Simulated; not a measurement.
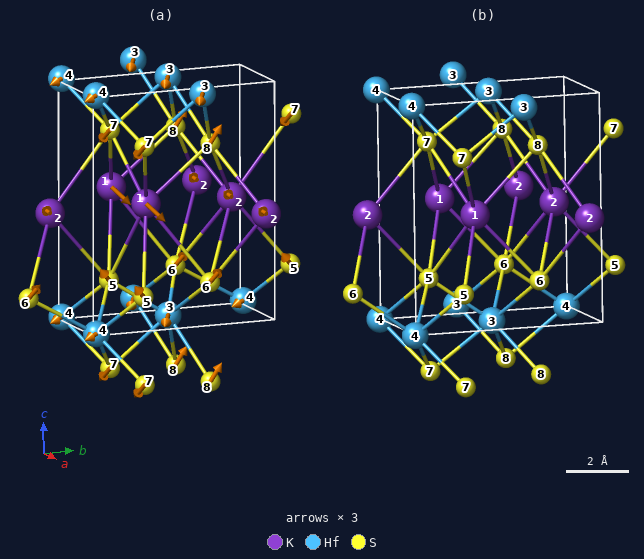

The structure of crystalline KHfS2 (a generated structure, set up in P1) (coarse preliminary run) before (left) and after (right) a relaxation, at one scale. The orange arrows give the displacements (the part carried along by the change of the cell is left out), magnified 3 times.

A ball-and-stick model of the cell of the calculation, seen slightly off an axis.

Level of theory: DFT PBE, scalar-relativistic, plane waves, PAW. Settings: plane-wave cutoff 420 eV; k-point mesh 6 × 4 × 4; occupations gaussian; smearing width 0.2 eV; no spin polarisation; cell and atoms relaxed; force threshold 0.025 eV/Å; at most 60 steps.

Question: What changed between the two?

Answer: The run was cut off at its time limit before the relaxation converged, so the last structure is only a point on the way. The largest move relative to the cell is that of K1, 0.29 Å along [1 1 −1]. Largest moves by element: K 0.29 Å, S 0.26 Å, Hf 0.26 Å. The volume changes by −3.0 %, with a 3.682 → 3.617 Å (−1.8 %), b 6.242 → 6.390 Å (+2.4 %), c 7.869 → 7.585 Å (−3.6 %), α 87.9° → 89.7°, β 90.2° → 89.9°, γ 90.5° → 89.0°. Some distances before and after: Hf4–S8 3.063 → 2.638 Å, Hf3–S6 2.121 → 2.538 Å, K1–K2 3.185 → 3.567 Å, K1–S5 3.434 → 3.115 Å. Among the angles between lasting bonds that change: S6–Hf3–S7 111.5° → 131.6°, S7–Hf3–S8 73.2° → 88.9°, S5–K1–S6 55.8° → 69.9°. The space group stays P1 (No. 1). Over 2 geometry steps the energy falls by 342 meV per atom. The largest force component goes from 6.1 to 0.29 eV/Å. Pressure: 5.84 GPa at the start and 0.48 GPa at the end. The run took 4.8 min on 1 thread of Arm Neoverse V2, on a shared host, peak memory 0.64 GiB.
